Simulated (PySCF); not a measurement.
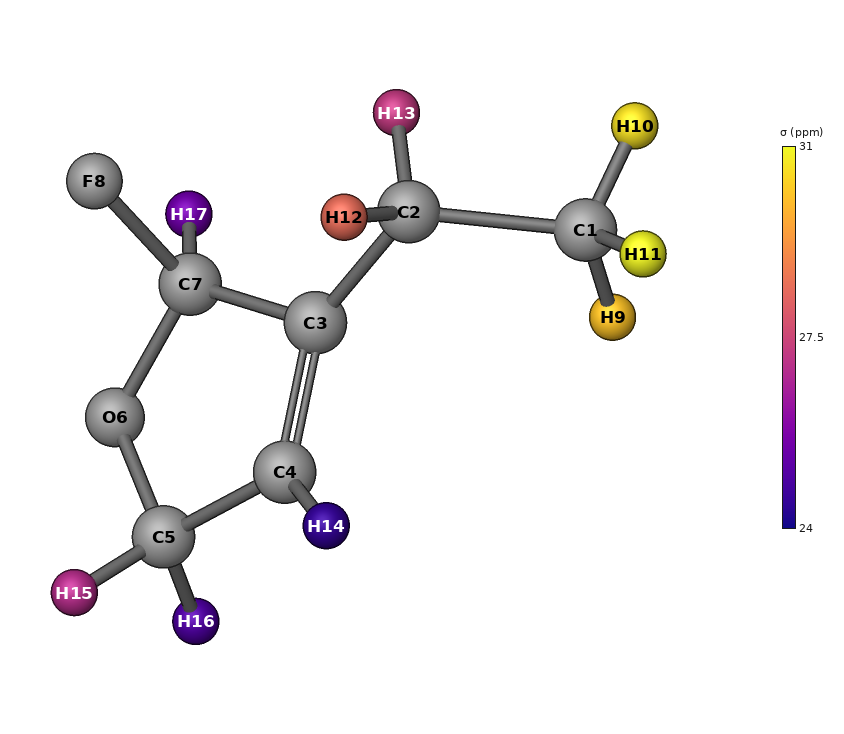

Atoms are coloured by their isotropic NMR shieldings (H only, the others grey). Geometry: a frame of a GFN2-xTB molecular-dynamics simulation, not a minimum. Level of theory: GIAO PBE0/pcSseg-1 NMR shielding, non-relativistic, gas phase (PySCF 2.14.0).

Question: Which H atom is the most shielded (lowest chemical shift)?

Answer: H11 (30.93 ppm).

Question: Which H atom is the least shielded (highest chemical shift)?

Answer: H14 (24.50 ppm).

Question: How wide is the range of H shifts?

Answer: 6.43 ppm.

List the isotropic NMR shieldings of the H atoms.

```
atom  σ (ppm)
  H9    30.12
 H10    30.63
 H11    30.93
 H12    28.43
 H13    27.24
 H14    24.50
 H15    26.93
 H16    24.94
 H17    25.50
```

Time and hardware: the PBE0/pcSseg-1 NMR shielding run behind this (17 atoms in its input) took 63 s of wall time on one thread (processor not recorded).
